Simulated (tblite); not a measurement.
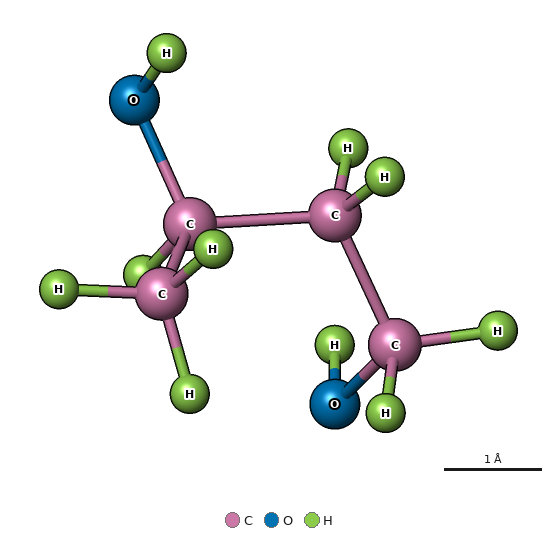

Fig. 1: The structure as given in the input (ball-and-stick view, seen at a tilt). Bond lengths as drawn: C–C 1.53 to 1.54 Å, C–H 1.09 to 1.10 Å, C–O 1.41 Å and H–O 0.96 Å.

Molecular dynamics, with input and output: C4H10O2 (part 1 of 2)

- system: C4H10O2 (1,3-butanediol)
- method: GFN2-xTB Langevin dynamics, gas phase (tblite 0.8.0)

Some settings of this run were made unusual or wrong on purpose.

The program's output:
```
t/fs     T/K   E - E0/eV
     0.0    296.9    -0.0000
   312.0    130.6     0.3521
   624.0    150.6     0.3064
   937.5    116.8     0.3790
  1249.5    135.6     0.3399
  1561.5    190.5     0.2211
  1875.0    130.0     0.3505
  2187.0    138.5     0.3308
  2499.0    161.7     0.2821
  2812.5     90.1     0.4343
  3124.5    124.5     0.3600
  3436.5    122.9     0.3630
  3750.0    143.4     0.3180
  4062.0    136.4     0.3338
  4374.0    165.6     0.2725
  4687.5    111.3     0.3871
  4999.5    145.3     0.3129
  5311.5    175.9     0.2502
  5625.0    125.2     0.3572
  5937.0    188.2     0.2218
  6249.0     98.9     0.4102
  6562.5    130.1     0.3434
  6874.5    132.0     0.3417
  7186.5    138.6     0.3241
  7500.0    111.2     0.3857
```

Trajectory as extended XYZ (Å, eV, eV/Å), 25 frames, from step=0 to step=5000:
```
16
Properties=species:S:1:pos:R:3:forces:R:3 step=0 time_fs=0.0 energy=-592.81239 temperature=296.9
C    -1.6862   -0.3399    0.4369    0.0000   0.0000   0.0010
C    -0.5881   -0.5407   -0.6051    0.0020   0.0000   0.0010
O    -1.0930   -0.3805   -1.9156    0.0000  -0.0020   0.0010
C     0.6075    0.3986   -0.3756   -0.0020   0.0010   0.0010
C     1.4325    0.0348    0.8599   -0.0010  -0.0010  -0.0010
O     1.9058   -1.2889    0.8389    0.0010   0.0000  -0.0030
H    -2.5469   -0.9526    0.1794    0.0000   0.0010   0.0000
H    -1.3354   -0.6340    1.4208    0.0020   0.0020   0.0010
H    -1.9967    0.7041    0.4692   -0.0020   0.0000  -0.0010
H    -0.2372   -1.5775   -0.5687    0.0000   0.0010   0.0000
H    -1.4903    0.4957   -1.9829    0.0020  -0.0010  -0.0020
H     0.2567    1.4287   -0.2744   -0.0010   0.0000   0.0010
H     1.2472    0.3453   -1.2620   -0.0020   0.0010   0.0020
H     2.2724    0.7410    0.9487   -0.0010  -0.0020   0.0020
H     0.8273    0.1118    1.7652    0.0000   0.0010   0.0000
H     2.3942   -1.4288    0.0195    0.0010  -0.0010  -0.0020
16
Properties=species:S:1:pos:R:3:forces:R:3 step=208 time_fs=312.0 energy=-592.46032 temperature=130.6
C    -1.7787   -0.1599    0.3784   -1.7330   0.2340  -1.4670
C    -0.6230   -0.5370   -0.4925    1.1610   0.5480  -0.6810
O    -0.8653   -0.2981   -1.8758    0.6750   0.2670   0.3070
C     0.5380    0.4102   -0.2065    0.8570   0.3190  -0.4310
C     1.4963   -0.0217    0.9097   -0.3940  -1.5520  -1.4650
O     1.9857   -1.3354    0.6277    0.1280  -0.0450   0.3000
H    -2.5983   -0.9014    0.2868    0.3390   0.3960   0.1810
H    -1.4798   -0.0664    1.3850    0.1810   0.0960   0.9780
H    -2.1627    0.8262   -0.0218    0.2750  -0.9290   0.6490
H    -0.2561   -1.5576   -0.3997   -0.2370  -0.4130   0.3530
H    -1.7143   -0.6350   -2.0721   -1.3310  -0.5450  -0.4790
H     0.1404    1.3717    0.0567   -0.2100   0.6170   0.0730
H     1.0558    0.5415   -1.2017   -0.0790  -0.2030   1.0710
H     2.3063    0.6633    0.9778    0.8310   0.7370   0.0860
H     1.0259   -0.1337    1.8702   -0.3950   0.1160   0.3620
H     2.2432   -1.4353   -0.2997   -0.0690   0.3560   0.1620
16
Properties=species:S:1:pos:R:3:forces:R:3 step=416 time_fs=624.0 energy=-592.50598 temperature=150.6
C    -1.6804   -0.2750    0.4280    0.3700   0.0750   0.8620
C    -0.5742   -0.4335   -0.6049    0.9380   0.4820  -0.2110
O    -1.0728   -0.2287   -1.9423   -0.5220  -0.6440   0.9900
C     0.6312    0.4953   -0.3074    0.4040  -0.2450  -0.5030
C     1.4374   -0.0357    0.8974    0.3130   1.5570  -0.3640
O     1.8251   -1.3476    0.7459    0.2930  -0.8980   0.0320
H    -2.4464   -1.0132    0.2528   -0.3470  -0.1170  -0.0200
H    -1.3538   -0.3731    1.4907    0.1020  -0.2110  -0.9370
H    -2.0840    0.7257    0.3680   -0.2730   0.1790  -0.2690
H    -0.0950   -1.4282   -0.5853   -0.5010  -0.1670   0.1860
H    -1.8399   -0.8454   -1.9876    0.6490   0.6930  -0.2800
H     0.4267    1.5645   -0.2259   -0.4540  -0.2440   0.3070
H     1.3430    0.4290   -1.1436   -0.3240  -0.1080  -0.2160
H     2.3299    0.6515    0.9806   -0.4770  -0.4730   0.1810
H     0.8721    0.0198    1.8207   -0.0930  -0.0250   0.1700
H     2.3359   -1.4644   -0.0677   -0.0780   0.1460   0.0740
16
Properties=species:S:1:pos:R:3:forces:R:3 step=625 time_fs=937.5 energy=-592.43339 temperature=116.8
C    -1.7178   -0.3051    0.4288    0.2640  -0.1670   0.3230
C    -0.5819   -0.4805   -0.5853   -2.0290  -0.2980  -1.3690
O    -1.0377   -0.0968   -1.9192   -0.7920  -0.7560   0.5510
C     0.6049    0.3884   -0.4000    0.9090  -0.8350   0.8820
C     1.4393   -0.0337    0.8389    1.3350   1.7970  -0.4150
O     1.9791   -1.3252    0.9167   -0.1750   0.2310  -0.4070
H    -2.6573   -0.7725    0.1641    0.0330  -0.4590  -0.4510
H    -1.4188   -0.7444    1.3833    0.0260   0.2670  -0.0750
H    -1.9730    0.7370    0.5403    0.2660   0.4060   0.1930
H    -0.2816   -1.5340   -0.6509    0.0060  -0.0920   0.2180
H    -1.8898   -0.5562   -2.0903    0.7100   0.4030   0.0920
H     0.3164    1.4174   -0.3140   -0.1300   0.5010   0.2260
H     1.1169    0.2669   -1.3418    0.7800   0.1190  -0.1580
H     2.2702    0.7923    0.8894   -0.8680  -1.3090   0.1860
H     0.8406    0.0563    1.7318   -0.2590   0.1250   0.2600
H     2.6172   -1.4673    0.2077   -0.0760   0.0690  -0.0580
16
Properties=species:S:1:pos:R:3:forces:R:3 step=833 time_fs=1249.5 energy=-592.47244 temperature=135.6
C    -1.8198   -0.0576    0.3563   -1.4470   0.3310  -0.6560
C    -0.6748   -0.5102   -0.4999    1.2080   0.9640   0.1780
O    -0.8733   -0.4146   -1.8937    1.0050   0.7340   0.4250
C     0.5333    0.4276   -0.1972    0.6180  -1.5970  -0.2060
C     1.4321   -0.1408    0.9449    0.6090   1.1610  -1.7380
O     2.1606   -1.2765    0.5431   -0.1980  -0.2750  -0.0140
H    -2.7262   -0.6624    0.2507    0.1210  -0.0120  -0.2380
H    -1.5808   -0.0644    1.3789    0.6120  -0.2880   1.2950
H    -2.0800    0.9826    0.1506   -0.0620  -0.0650  -0.3650
H    -0.3740   -1.5279   -0.2478   -0.0110  -0.3280   0.0900
H    -1.6708   -0.8478   -2.0883   -1.5540  -0.8140  -0.5480
H     0.2364    1.4351    0.0682   -0.1100   0.0230  -0.2590
H     1.1387    0.3904   -1.1451   -0.4090   0.4760   0.8440
H     2.1311    0.6948    1.1294    0.1620  -0.1610   0.3520
H     0.9091   -0.3630    1.8492   -0.4140  -0.3080   0.4130
H     2.3949   -1.2160   -0.3994   -0.1300   0.1590   0.4270
16
Properties=species:S:1:pos:R:3:forces:R:3 step=1041 time_fs=1561.5 energy=-592.59128 temperature=190.5
C    -1.6212   -0.3062    0.4235    0.2670  -0.8870   0.6280
C    -0.5464   -0.4692   -0.6200    0.0350   0.1030  -0.7770
O    -1.1186   -0.1901   -1.9073    1.0810   0.5890   0.1970
C     0.6365    0.4536   -0.3666    0.8590   0.5530  -0.6520
C     1.4567    0.0454    0.8622   -0.9180  -1.3360  -0.1380
O     1.7772   -1.3493    0.8583    0.2450   0.7450  -0.1660
H    -2.4720   -0.9302    0.1775   -0.2670  -0.0120  -0.0920
H    -1.2689   -0.6529    1.4050   -0.0700   0.3840  -0.2620
H    -1.9001    0.7266    0.4239   -0.3070   0.4670   0.3000
H    -0.1098   -1.4671   -0.6666   -0.2440  -0.4990   0.2170
H    -1.9163   -0.6919   -2.0009   -0.5630  -0.3980  -0.0090
H     0.3267    1.5013   -0.2484   -0.0300  -0.2840  -0.0740
H     1.3236    0.4070   -1.2561   -0.6430   0.0570   0.5690
H     2.3112    0.6693    0.9574    1.0860   0.4530  -0.1280
H     0.9057    0.1440    1.7786   -0.5850   0.2250   0.4420
H     2.3277   -1.5049    0.0846    0.0540  -0.1590  -0.0550
16
Properties=species:S:1:pos:R:3:forces:R:3 step=1250 time_fs=1875.0 energy=-592.46191 temperature=130.0
C    -1.7516   -0.3510    0.4435    0.9910   1.3980  -1.1730
C    -0.5941   -0.5085   -0.6063   -0.2170   0.6520   0.7610
O    -1.0204   -0.1062   -1.8885   -1.5550  -1.2280  -0.4130
C     0.6079    0.4239   -0.3508    0.0770  -0.5840   0.0560
C     1.5353    0.0052    0.8048   -0.4360   1.9380   0.3370
O     1.8707   -1.3025    0.8796   -0.3190  -1.9090   1.0190
H    -2.6075   -0.9154    0.1330   -0.2780  -0.4970   0.0520
H    -1.4117   -0.5920    1.4311    0.0320  -0.2600   0.2530
H    -2.0439    0.7183    0.4118    0.0940  -0.5070   0.1810
H    -0.2434   -1.5403   -0.5922   -0.0060  -0.3300  -0.1420
H    -1.8393   -0.6418   -2.1204    1.2300   0.8720   0.2570
H     0.2340    1.4205   -0.2409   -0.2290   0.6210   0.5610
H     1.1638    0.4810   -1.2787    0.3010  -0.3890  -0.3220
H     2.4312    0.6509    0.8103    0.0250   0.0750  -0.2920
H     1.0476    0.2186    1.7735   -0.1350  -0.0890  -0.2460
H     2.4145   -1.6594    0.1911    0.4260   0.2370  -0.8880
16
Properties=species:S:1:pos:R:3:forces:R:3 step=1458 time_fs=2187.0 energy=-592.48163 temperature=138.5
C    -1.8476   -0.0625    0.3797    0.1980  -0.7960  -0.3140
C    -0.6490   -0.4522   -0.4637    0.5280   0.0760  -1.1530
O    -0.8355   -0.4320   -1.8958   -0.8560   0.0530   0.4650
C     0.5766    0.4351   -0.1816   -0.5390  -0.4320  -1.2000
C     1.4290   -0.0847    0.9141    1.6750  -0.8720   0.5990
O     2.0437   -1.3562    0.5184   -0.3730   1.5700   0.1090
H    -2.6524   -0.7920    0.2393    0.0640   0.2510   0.0900
H    -1.4934   -0.1056    1.3978   -0.2350   0.0880   0.3530
H    -2.1814    0.9206    0.1351   -0.2950   0.5900  -0.1050
H    -0.3593   -1.4637   -0.2266    0.1160  -0.7190   0.3220
H    -1.6792   -0.8759   -2.1213    0.6010   0.2950   0.2550
H     0.2694    1.4172    0.0408   -0.5430   1.2990   0.3660
H     1.1629    0.5166   -1.1101   -0.1090  -0.2240   0.1160
H     2.2392    0.6994    1.0765   -0.5860  -0.9400   0.2350
H     0.8687   -0.2692    1.8637    0.5510   0.0510  -0.7350
H     2.4051   -1.1878   -0.3752   -0.1980  -0.2890   0.5970
16
Properties=species:S:1:pos:R:3:forces:R:3 step=1666 time_fs=2499.0 energy=-592.53028 temperature=161.7
C    -1.6144   -0.2872    0.4478    0.0050  -1.6290  -0.4620
C    -0.5939   -0.5191   -0.7067    0.3880   0.2620   2.6710
O    -1.1453   -0.0867   -1.8651    1.1120   1.2240  -1.6610
C     0.6641    0.3158   -0.4469    0.7140   0.3480  -0.1930
C     1.3878    0.0026    0.8830   -0.7050   0.6170  -0.0760
O     1.9440   -1.2720    0.9296   -0.0940  -0.3330   0.1590
H    -2.5595   -0.7684    0.1183    0.3580   0.4090   0.3910
H    -1.2803   -0.7849    1.3572   -0.1060   0.0450  -0.0780
H    -1.7572    0.7476    0.6367   -0.1950   0.7440   0.0140
H    -0.3059   -1.5784   -0.6834   -0.0880  -0.1990  -0.3210
H    -1.9269   -0.5553   -2.0353   -1.6120  -0.9240  -0.3890
H     0.3888    1.3800   -0.4274   -0.0230  -0.2620  -0.0830
H     1.3623    0.1808   -1.3121   -0.4120   0.0300   0.6250
H     2.1560    0.7638    1.0603    0.2140   0.1140  -0.1660
H     0.6753    0.1117    1.7244    0.3010  -0.3350  -0.3360
H     2.4608   -1.3840    0.1280    0.1440  -0.1110  -0.0960
16
Properties=species:S:1:pos:R:3:forces:R:3 step=1875 time_fs=2812.5 energy=-592.37813 temperature=90.1
C    -1.7089   -0.2529    0.3879   -0.8880   0.5210   0.3530
C    -0.5805   -0.5505   -0.5610   -0.0830   1.3000  -0.9530
O    -1.0436   -0.2609   -1.8952   -0.5020  -0.0960  -0.0330
C     0.6499    0.4053   -0.3314   -1.0280   0.0590  -1.3040
C     1.4890    0.0561    0.8532   -1.1940  -2.8490   0.9930
O     1.9993   -1.3397    0.8104   -0.9070   1.9730   0.5190
H    -2.6434   -0.6793    0.0252   -0.0310  -0.2530  -0.1800
H    -1.5649   -0.6816    1.3612    0.3290  -0.0110   0.4830
H    -1.9199    0.8244    0.4771    0.3640  -0.2850   0.0430
H    -0.3569   -1.6046   -0.5279    0.5580  -0.4590   0.1740
H    -2.0193   -0.4111   -1.9670    1.1290   0.0780   0.2180
H     0.1863    1.4271   -0.2520    0.7160  -0.7860   0.0570
H     1.2879    0.3908   -1.2442   -0.5290  -0.0250   0.3780
H     2.2634    0.7268    1.0253    1.6570   1.1350  -0.0360
H     0.8693    0.0739    1.7618    0.0330  -0.1700  -0.0820
H     2.4658   -1.4233   -0.0096    0.3750  -0.1300  -0.6310
16
Properties=species:S:1:pos:R:3:forces:R:3 step=2083 time_fs=3124.5 energy=-592.45238 temperature=124.5
C    -1.8800   -0.1113    0.3161    0.9210  -0.0110   1.4900
C    -0.5837   -0.4750   -0.4817   -1.1240   1.1350   0.9380
O    -0.8317   -0.4054   -1.8576   -0.6170  -0.6480  -0.7690
C     0.5652    0.5221   -0.1506    0.2840  -1.5900  -0.9750
C     1.5360   -0.0957    0.8804    0.6570   2.4980  -0.2160
O     1.9136   -1.3644    0.5482    0.3970  -1.1120  -0.3000
H    -2.6880   -0.7530    0.0147   -0.2930  -0.2320  -0.0950
H    -1.6934   -0.2713    1.4243   -0.1370  -0.0270  -1.2300
H    -2.2001    0.9264    0.2470    0.1920  -0.0340  -0.4430
H    -0.3484   -1.4895   -0.1609    0.4230  -0.2340  -0.1320
H    -1.5850   -1.0011   -2.1067    0.8520   0.6750   0.4120
H     0.1574    1.4581    0.1441   -0.1600   0.6660   0.3670
H     1.1309    0.6673   -1.1048   -0.3970  -0.0540   0.5880
H     2.4457    0.5832    0.8797   -0.4630  -0.3350   0.0790
H     1.1657   -0.0239    1.9027   -0.3260  -0.5450  -0.0570
H     2.3144   -1.3235   -0.3385   -0.2100  -0.1540   0.3410
16
Properties=species:S:1:pos:R:3:forces:R:3 step=2291 time_fs=3436.5 energy=-592.44939 temperature=122.9
C    -1.6784   -0.2383    0.4266   -0.3740   0.4750   1.3140
C    -0.5739   -0.5009   -0.5343   -0.2320   0.1220  -1.9670
O    -0.9844   -0.2221   -1.8837    0.8140   0.5150   0.2780
C     0.6078    0.4099   -0.3693    0.9670  -0.5130   0.7460
C     1.4179    0.0139    0.8597    1.0460   0.1760   0.6150
O     1.9278   -1.3446    0.7891   -0.5130   1.5860  -0.6040
H    -2.5923   -0.7132    0.1051   -0.2720  -0.1810  -0.0700
H    -1.3727   -0.6889    1.3822   -0.3520   0.3420  -0.1160
H    -1.8887    0.8450    0.5594    0.2260  -0.6870  -0.0810
H    -0.2917   -1.5490   -0.4867    0.2420  -0.3920   0.1110
H    -1.7182   -0.7624   -2.1034   -1.0390  -0.7100  -0.2880
H     0.2361    1.3850   -0.1942   -0.2880   1.1650  -0.0050
H     1.2037    0.4230   -1.2791    0.0780  -0.1570  -0.0640
H     2.3014    0.7390    1.0092   -0.9780  -0.8850  -0.2140
H     0.7416    0.1451    1.7348    0.6860  -0.5350  -0.3000
H     2.2267   -1.3960   -0.1402   -0.0100  -0.3200   0.6440
16
Properties=species:S:1:pos:R:3:forces:R:3 step=2500 time_fs=3750.0 energy=-592.49434 temperature=143.4
C    -1.6475   -0.3460    0.4483   -1.3920   0.5110  -0.3270
C    -0.6005   -0.5028   -0.6252    1.8630   0.9260   0.2140
O    -1.0325   -0.2983   -1.9469   -1.3140   0.2750  -0.0850
C     0.6691    0.4359   -0.3855   -0.3440  -0.1310   0.2520
C     1.4697    0.0524    0.8925   -0.6130   0.8230  -1.0770
O     1.8334   -1.2792    0.8525    0.0960  -0.8310   0.6990
H    -2.6248   -0.6941    0.0081    0.7650   0.1110   0.6600
H    -1.4167   -0.9142    1.3461    0.0010  -0.0230  -0.2210
H    -1.7995    0.7045    0.7375    0.1160  -0.2570  -0.1320
H    -0.2262   -1.5100   -0.5601    0.2850  -0.8410  -0.0170
H    -2.0219   -0.3252   -1.9712    1.0820   0.0320   0.0090
H     0.3673    1.4813   -0.3205   -0.2610  -0.0290   0.1160
H     1.3666    0.4029   -1.2332   -0.3810  -0.3890  -0.0310
H     2.3460    0.7102    0.9702    0.1430   0.0420  -0.1120
H     0.8634    0.2448    1.7698   -0.1630  -0.3150   0.2780
H     2.2091   -1.4946   -0.0029    0.1180   0.0960  -0.2270
16
Properties=species:S:1:pos:R:3:forces:R:3 step=2708 time_fs=4062.0 energy=-592.47858 temperature=136.4
C    -1.9433   -0.0749    0.3138    0.7860  -1.6050   0.5160
C    -0.6372   -0.4528   -0.4092   -0.5120   0.2900  -1.6940
O    -0.8943   -0.3981   -1.8522   -0.1300  -0.4770   0.6570
C     0.5629    0.4743   -0.1956    0.4960   0.8430   0.8620
C     1.5839   -0.0725    0.8567   -1.8210  -1.1700  -0.6470
O     2.0439   -1.3652    0.5438   -0.1890  -0.3090   0.5240
H    -2.7753   -0.7127   -0.0471    0.4910   0.4520   0.2080
H    -1.8039   -0.2538    1.3893   -0.1680   0.0980  -0.2970
H    -2.1282    0.9414    0.1416   -0.5290   1.2750  -0.2210
H    -0.3581   -1.4675   -0.1595    0.1890  -0.4550   0.1390
H    -1.5898   -1.0446   -2.0879    0.4650   0.4480   0.2910
H     0.2339    1.4450    0.2042   -0.1340  -0.1670  -0.0520
H     1.0546    0.7342   -1.1494   -0.1990  -0.6000   0.2610
H     2.3858    0.5745    1.0483    1.2130   1.2030  -0.1220
H     1.0562   -0.1967    1.8069   -0.1340  -0.0780   0.0170
H     2.5668   -1.3748   -0.2533    0.1770   0.2530  -0.4430
```

Run time: the tblite run behind this (16 atoms in its input) took 23 s on one thread of AMD EPYC 7B13, with a peak memory of 0.48 GiB. The host was shared with other jobs.
